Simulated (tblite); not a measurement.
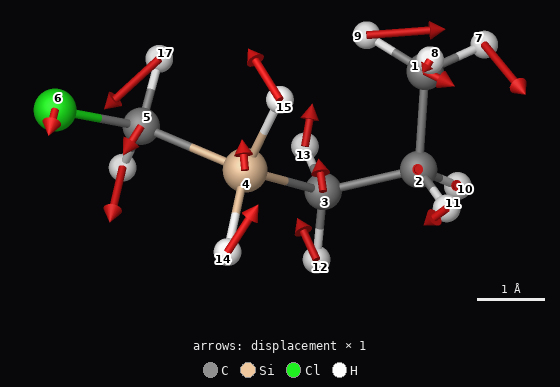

This is a relaxation of C$_{4}$H$_{11}$ClSi. The starting structure is drawn; red arrows show the displacements, at their true length. The two geometries are superimposed by the best rigid fit.

Style: ball-and-stick. Shown at a tilt.

These are results of tblite, GFN2-xTB geometry optimisation, gas phase, not measurements. 

### Which element moves most?

Hydrogen: up to 1.33 Å, against 0.54 Å for carbon.

### What happened in the run?

Over 181 geometry steps the energy falls by 43.8 kJ/mol. The largest move after the best rigid fit is that of an H atom, 1.33 Å. By element the largest moves are H 1.33 Å, C 0.54 Å, Si 0.48 Å, Cl 0.48 Å. Some distances before and after: C–Si 1.853 → 1.903 Å, C–Si 1.872 → 1.913 Å, H–Si 1.499 → 1.466 Å, C–H 1.118 → 1.088 Å. Among the angles between lasting bonds that change: Si–C–H 105.4° → 113.3°, Cl–C–H 114.2° → 106.3°, C–C–H 113.6° → 109.4°. Among other motions, groups turn about C–Si by about 45°, C–C by about 35°. Cost: 2.3 s on 1 thread of Arm Neoverse N1, with other jobs on the host.
